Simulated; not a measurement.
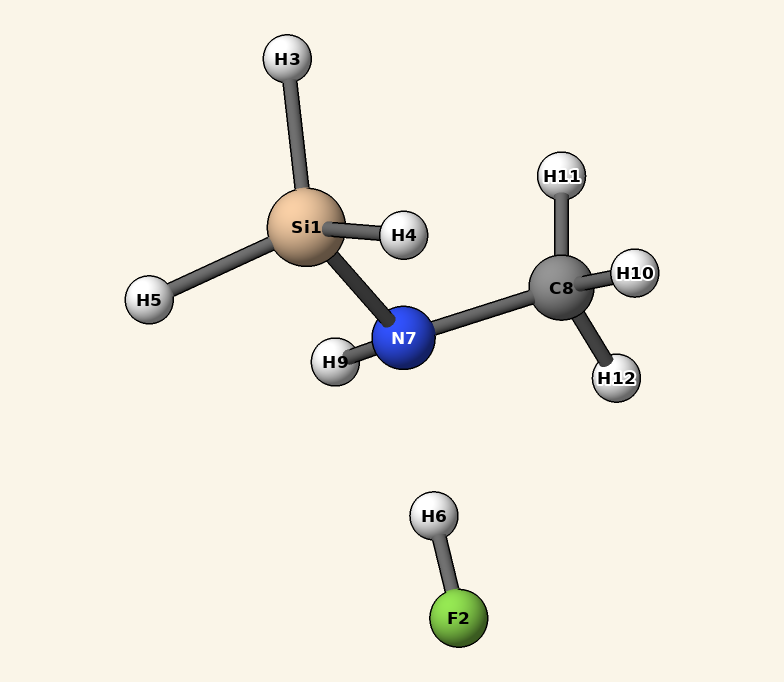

The questions are on Mulliken charges. The geometry was computed by an optimisation with PBE0-D4/def2-TZVP. No frequency run is at hand to confirm it as a minimum. Method: RKS PBE0-D4/def2-TZVP.

Which atom carries the highest charge (most positive or least negative)?

Answer. H6 (0.40 e).

And the lowest?

Answer. N7 (−0.49 e).

Give the Mulliken charges atom by atom.

```json
{"atom": "Si1", "value (e)": "0.22"}
{"atom": "F2", "value (e)": "−0.46"}
{"atom": "H3", "value (e)": "−0.03"}
{"atom": "H4", "value (e)": "0.00"}
{"atom": "H5", "value (e)": "−0.01"}
{"atom": "H6", "value (e)": "0.40"}
{"atom": "N7", "value (e)": "−0.49"}
{"atom": "C8", "value (e)": "−0.31"}
{"atom": "H9", "value (e)": "0.24"}
{"atom": "H10", "value (e)": "0.15"}
{"atom": "H11", "value (e)": "0.13"}
{"atom": "H12", "value (e)": "0.15"}
```

Mulliken values depend strongly on the basis set and can even reverse the polarity of a bond.

Run time: the PBE0-D4/def2-TZVP run behind this (12 atoms in its input) took 29 s of wall time on 4 threads of Arm Neoverse V2. Launch command: `dft run in.yaml --threads 4 --pin off --events-out ev --progress --plain --max-ram 9574MiB`. The host was shared with other jobs. The program was a development build.
